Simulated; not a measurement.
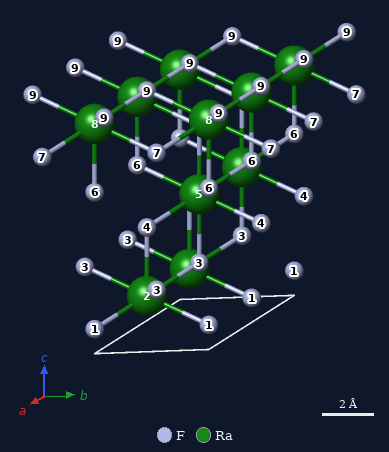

This is the input geometry for a relaxation of a slab of composition RaF₂ (cut from the Fm-3m phase). A ball-and-stick model of the 2 × 1 repeat of the cell, outlined in the plane, without the vacuum, seen slightly off an axis.

The slab is the (1 1 1) face of RaF2.

Computed with DFT PBE, scalar-relativistic, plane waves, PAW.

The input:
```yaml
crystal:
  lattice:
    - [4.5556714245, 0.0, 0.0]
    - [-2.2778357122, 3.9453271849, 0.0]
    - [0.0, 0.0, 24.2992253548]
  atoms:
    - { symbol: F, position: [0.0, 0.0, 0.3086518146] }
    - { symbol: Ra, position: [0.6666666667, 0.3333333333, 0.3469214517] }
    - { symbol: F, position: [0.3333333333, 0.6666666667, 0.3851910888] }
    - { symbol: F, position: [0.6666666667, 0.3333333333, 0.4617303629] }
    - { symbol: Ra, position: [0.3333333333, 0.6666666667, 0.5] }
    - { symbol: F, position: [0.0, 0.0, 0.5382696371] }
    - { symbol: F, position: [0.3333333333, 0.6666666667, 0.6148089112] }
    - { symbol: Ra, position: [0.0, 0.0, 0.6530785483] }
    - { symbol: F, position: [0.6666666667, 0.3333333333, 0.6913481854] }
basis:
  ecutwfc: 600
  ecutrho_ratio: 5
kpoints:
  mp_grid: { grid: [6, 6, 1] }
hamiltonian:
  xc: pbe
scf:
  occupations: { method: gaussian, width: 0.05 }
output:
  forces: true
  eigenvalues: true
  write_density: true
  write_potential: true
  elf: true
  volumetric_format: npy
relax:
  adjacent_minimum: "off"
  f_tol: 0.02
  max_steps: 60
efield:
  axis: 3
  dipole_correction: true
  ramp_width: 0.04
```

Command:
```bash
dft run input.yaml --threads 2 --pin off --max-ram 5632MiB --backend cpu --events-out ev --progress --plain --runs-dir out
```

> Predict the outcome.

The largest moves relative to the structure's centre, 0.13 Å, are those of F1 and F9. F1 goes along the normal (+c). By element the largest moves are F 0.13 Å, Ra 0.02 Å. The cell stays as it was. Among the contacts that change: F1–Ra2 2.790 → 2.754 Å, F3–Ra5 2.790 → 2.758 Å, F4–Ra5 2.790 → 2.797 Å. Bond angles that change, for instance: Ra2–F1–Ra2 109.5° → 111.6°. Over 2 accepted moves (3 points after the start) the energy falls by 33.3 meV per cell of the calculation. Largest force component: 0.25 eV/Å at the start, 0.016 eV/Å at the end. The line search rejected the trial step at point 1 of the run, counted from 0. Cost: 84 s on 2 threads of Arm Neoverse V2 (shared host), peak memory 1.7 GiB.

Final geometry:

```
CELL_PARAMETERS angstrom
4.55567 0.00000 0.00000
-2.27784 3.94533 0.00000
0.00000 0.00000 24.29923
ATOMIC_POSITIONS crystal
F 0.00000 0.00000 0.31405
Ra 0.66667 0.33333 0.34758
F 0.33333 0.66667 0.38650
F 0.66667 0.33333 0.46080
Ra 0.33333 0.66667 0.50000
F 0.00000 0.00000 0.53920
F 0.33333 0.66667 0.61350
Ra 0.00000 0.00000 0.65242
F 0.66667 0.33333 0.68595
```

The end point in the same view:

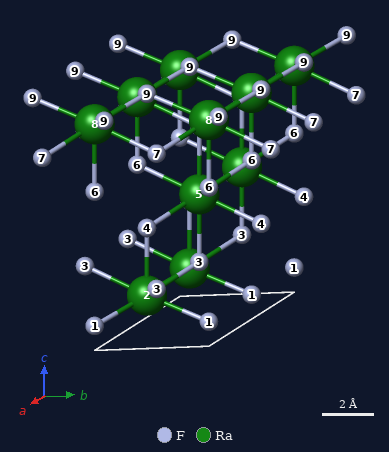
